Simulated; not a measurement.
Run report: ZrH2, single-point calculation

The run: single-point calculation of ZrH2 (Imm2, 3 atoms in the cell). Method and program: DFT PBE, scalar-relativistic, plane waves, PAW, no spin polarisation.

The structure was built on a prototype by a generator; it need not be a known phase. It belongs to a series of runs on one base structure; here: atom 3 (H) moved 0.02 A along z. Figures and captions count atoms from 1; the log counts them from 0 in places.

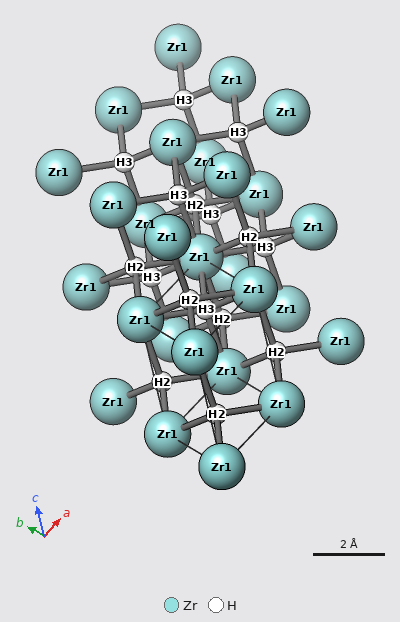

Fig. 1: The structure (ball-and-stick view of the cell of the calculation, repeated 2 × 2 × 2, seen slightly off an axis; atoms are numbered from 1 in the order of the input).

## Key numbers

- outcome: converged
- space group (tolerance 0.01 Å): Imm2 (44)
- electrons treated: 14
- free energy: −4217.2775 eV
- Fermi energy: 12.824 eV
- gap on the k-point mesh: none (metallic)
- pressure: −0.06 GPa
- largest force (length of the vector): 0.093 eV/Å
- hardware: 2 threads of Arm Neoverse V1, 24 GiB of memory available, shared host
- wall time: 5.1 s (CPU time 10 s)
- peak memory: 0.4 GiB

## Input file
```yaml
crystal:
  lattice:
    - [0.0, 2.4042559114, 2.4042559114]
    - [2.4042559114, 0.0, 2.4042559114]
    - [2.4042559114, 2.4042559114, 0.0]
  atoms:
    - { symbol: Zr, position: [0.0, 0.0, 0.0] }
    - { symbol: H, position: [0.25, 0.25, 0.25] }
    - { symbol: H, position: [0.754159291, 0.754159291, 0.745840709] }
basis:
  ecutwfc: 420
  ecutrho_ratio: 4
kpoints:
  mp_grid: { grid: [12, 12, 12] }
hamiltonian:
  xc: pbe
scf:
  occupations: { method: gaussian, width: 0.05 }
output:
  forces: true
  stress: true
  eigenvalues: true
  write_density: true
  write_potential: true
  elf: true
  volumetric_format: npy
```

Command:
```bash
dft run input.yaml --threads 2 --pin off --max-ram 2662MiB --backend cpu --events-out ev --progress --plain --runs-dir out
```

## What the program printed
```
Engine: dft, aarch64-unknown-linux-gnu
Pseudopotentials: kind: paw
Pseudopotential: Zr, paw, valence charge 12, recommended cutoff 420 eV (normal), Zr.paw
Pseudopotential: H, paw, valence charge 1, recommended cutoff 420 eV (normal), H.paw
Functional definition: PBE
  parameter kappa = 0.804
  parameter beta = 0.06672455060314922
  exchange = pbe_x(kappa = kappa, mu = beta*pi^2/3)
  correlation = pbe_c(beta = beta)
Crystal: 3 atoms, lattice volume = 27.795 Å³
Basis set: ecut = 420 eV, 537 PW (Γ), exchange–correlation on 48×48×48 points (8 copies of the dense FFT grid, shifted against one another)
Bands: 11, of which v1, the nominal top of the filled ones, is band 7 counted from 1 (6 counted from 0)
Symmetry: 4 space group operations
Space group: Imm2 (ITA 44), of the structure as read, at distance tolerance 3.0e-5 Å
k-points: 280 of 1728 (time reversal used)
Non-local potential: Zr, projectors of the file, l = 0: 3, l = 1: 2, l = 2: 2, l = 3: 2
Non-local potential: H, projectors of the file, l = 0: 2, l = 1: 1
PAW form: soft (Blöchl's): semilocal exchange-correlation on the pseudo side does not see the compensation charge
PAW one-centre angular grid: Zr, 590 points (default); XC on 64 Gauss nodes
PAW one-centre angular grid: H, 110 points (default); XC on 64 Gauss nodes
Initial density: superposition of atomic densities (neutral atoms: chi_scale 0, normalization atom), corrected by the library's trained network
Initial wavefunctions: pseudopotential atomic-orbital guess
Functional: x = pbe(κ = 0.804, μ = 0.2195149727645171), c = pbe(β = 0.06672455060314922)
SCF iter   1: F=—  HF=-4217.277350 eV  |F-HF|=—  |Δ(HF+E_count)|=         —  Δρ=2.43e-3  dr2=1.58e-3  ethr=1.77e-3  ⟨swp⟩=5.1  Hψ=16274  notcnv=0
preconditioner: auto → none  [metal: Δε(μ)=0.002 eV  Ē_g=7.739 eV  σ=0.050 eV  W_gap=0.03  n_scr=8 (ndim 8)  ℏωp=17.3 eV  f_vac=0.000  D(μ)=1.82/eV (n_scr^D=14)  sad-step TF]
SCF iter   2: F=—  HF=-4217.277354 eV  |F-HF|=—  |Δ(HF+E_count)|=   4.01e-6  Δρ=1.51e-3  dr2=6.91e-4  ethr=1.13e-5  ⟨swp⟩=2.1  Hψ=6065  notcnv=0
SCF iter   3: F=—  HF=-4217.277453 eV  |F-HF|=—  |Δ(HF+E_count)|=   9.88e-5  Δρ=2.80e-4  dr2=1.40e-5  ethr=4.94e-6  ⟨swp⟩=2.0  Hψ=3536  notcnv=0
SCF iter   4: F=—  HF=-4217.277461 eV  |F-HF|=—  |Δ(HF+E_count)|=   7.94e-6  Δρ=7.63e-5  dr2=1.79e-6  ethr=1.00e-7  ⟨swp⟩=2.0  Hψ=5029  notcnv=0
iter 5 did not close the SCF: its close was put off for the readings that it lacked (scf_convergence_deferred on its scf_iter line)
SCF iter   5: F=-4217.277461 eV  HF=-4217.277461 eV  |F-HF|=2.85e-7  |Δ(HF+E_count)|=   4.43e-8  Δρ=3.06e-5  dr2=6.52e-8  ethr=1.28e-8  ⟨swp⟩=2.2  Hψ=4651  notcnv=0
SCF iter   6: F=-4217.277461 eV  HF=-4217.277461 eV  |F-HF|=1.99e-9  |Δ(HF+E_count)|=   2.94e-7  Δρ=2.64e-6  dr2=5.78e-10  ethr=4.66e-10  ⟨swp⟩=5.3  Hψ=16202  notcnv=0
SCF 1 converged in 6 iterations: F = -4217.277461 eV  dr2 = 5.78e-10
  greatest PAW one-centre occupation: 0.996 electrons in one spin orbital (limit 2), on the Zr atom at site 0 (counted from 0), in its partial waves of l = 0
SCF converged after 6 iterations
Free energy (F): -4217.277461 eV
Harris-Foulkes:  -4217.277461 eV  (|F-HF|=1.99e-9)
Internal energy: -4217.275182 eV  (E = F + TS)
E sigma→0 (E₀):  -4217.276322 eV
Entropy (-TS):   -0.002279 eV (-0.760 meV/atom)
Fermi energy:    12.824182 eV
--- Per-component energies (eV) ---
  E_band       = -109.818348
  E_kinetic    = 362.668839
  E_local      = -668.471585  (includes V_loc(G=0)·N_el)
  E_nonlocal   = 81.892302
  E_hartree    = 205.925161
  E_xc         = -181.270856
  E_vxc        = -216.430007  (∫ρ·V_xc dr)
  E_paw        = -2954.840196  (= ΣΔE_a)
  E_vpaw       = -81.325283  (= ΣTr[D̂ρ^β])
  E_aug_tail   = -0.002665  (compensation charges beyond the density's cutoff)
  E_ewald      = -1063.176183
  E_smearing   = -0.002279  (= −TS)
  E_closure    = 0.000000  (closes the sum)
  Σ components = -4217.277461   (vs F -4217.277461, Δ=0.00e0)
--- Forces (eV/Å), atoms counted from 1 ---
  atom   1  Zr     0.00000000    -0.00000000     0.07862215
  atom   2  H      0.00000000    -0.00000000     0.01458035
  atom   3  H     -0.00000000     0.00000000    -0.09320343
  max |Σ_I F_I| component: 9.21e-7 eV/Å
--- Stress (GPa, compression-positive) ---
       -0.062992       0.455695       0.000000
        0.455695      -0.062992       0.000000
       -0.000000       0.000000      -0.061089
  P = ⅓ Tr σ = -0.0624 GPa (-0.624 kbar)
--- Band table (eV; the first three rows and the last of 280) ---
  k-point 0: bands = ["-36.4826", "-14.2361", "-14.2361", "-14.2359", "3.1520", "11.3636", "12.4892", "12.4983", "12.4985", "15.0521", "15.0524"]
  k-point 1: bands = ["-36.4775", "-14.2828", "-14.2416", "-14.2416", "3.3246", "10.3555", "12.5821", "12.5883", "13.7162", "14.9659", "14.9664"]
  k-point 2: bands = ["-36.4635", "-14.4087", "-14.2566", "-14.2566", "3.8022", "9.2105", "12.7867", "12.7898", "14.8323", "14.8346", "15.4401"]
  k-point 279: bands = ["-36.3804", "-14.8805", "-14.4520", "-14.4519", "6.2079", "8.1675", "9.4530", "16.5719", "16.6432", "16.6576", "19.4982"]
```

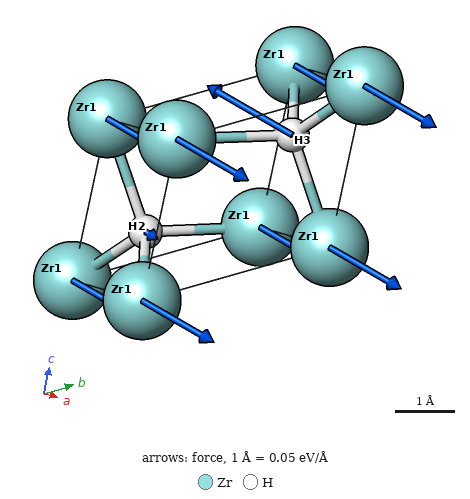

Fig. 2: Forces on the atoms as blue arrows (ball-and-stick view of the cell of the calculation, seen slightly off an axis; atoms are numbered from 1 in the order of the input). The largest act on H3 (0.09 eV/Å); Zr1 (0.08 eV/Å). The geometry is not a stationary point of this energy.

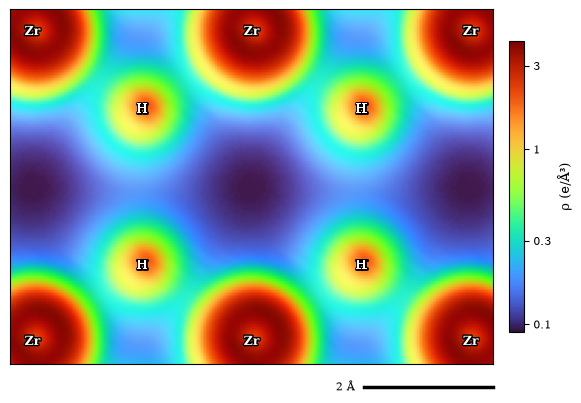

Fig. 3: Valence charge density (pseudo) on the (010) plane of the conventional cell. The section cuts through Zr and H sites. Zr–H (2.07 Å): ρ is about 0.51 e/Å³ halfway, with its minimum of 0.33 e/Å³ about 1.3 Å from Zr. Away from the nuclei the density in this plane falls to 0.09 e/Å³ at its lowest. In a PAW calculation such maps are meaningful between the atoms, not at the nuclei.

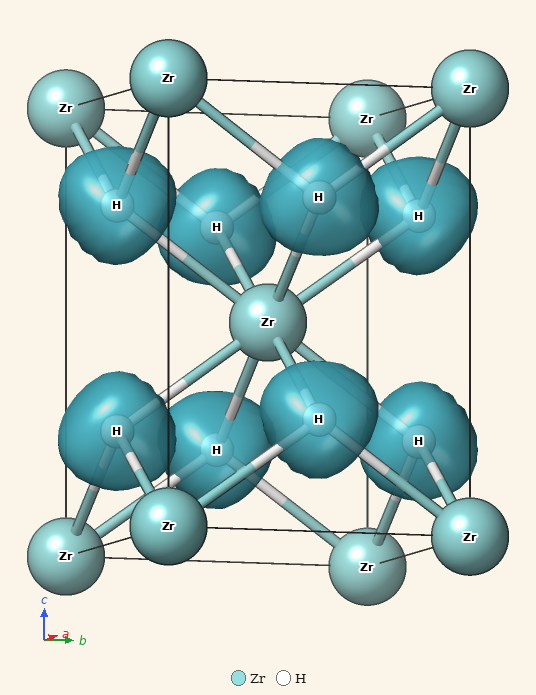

Fig. 4: Isosurface of the ELF at 0.8 (cyan), seen at an oblique angle. Only the valence region is drawn (cores and ρ < 0.01 e/Å³ removed). Sticks mark near contacts. The outline is the cell set on symmetry axes. Values along the shortest contacts: Zr–H (2.07 Å): the ELF climbs to about 1 towards the hydrogen, as it does in any bond to H.
